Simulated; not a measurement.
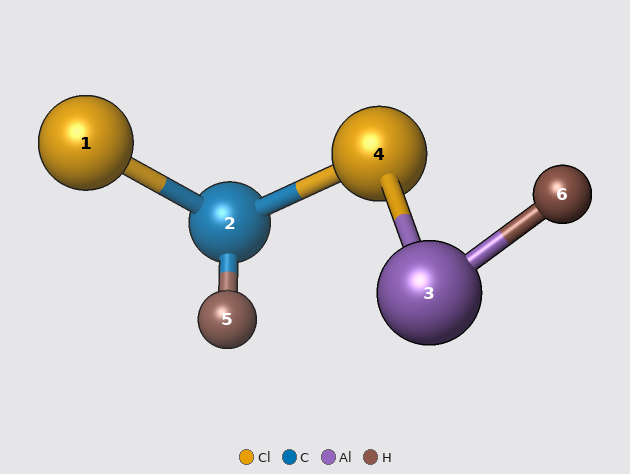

The species has charge −1 and is a spin singlet. Computed geometry: PBE0-D4/def2-TZVPD optimisation. No frequency run is at hand to confirm it as a minimum.

Q: Describe the coordination of atom 4.

A: Cl4 has 2 neighbours (C2 at 1.93, Al3 at 2.39 Å); the arrangement is bent.

Q: What is the geometry at C2?

A: C2 has 3 neighbours (Cl1 at 1.84, Cl4 at 1.93, H5 at 1.10 Å); the arrangement is trigonal pyramidal.

Q: How are the neighbours of atom 3 arranged?

A: Al3 has 2 neighbours (Cl4 at 2.39, H6 at 1.69 Å); the arrangement is bent.

Q: What is the dihedral angle Cl1–C2–Cl4–Al3?

A: 90° in size, that is about perpendicular.

The PBE0-D4/def2-TZVPD run behind this (6 atoms in its input) took 42 s of wall time on 2 threads of Arm Neoverse V1. The host was shared, so the time is rough. The program was a development build.
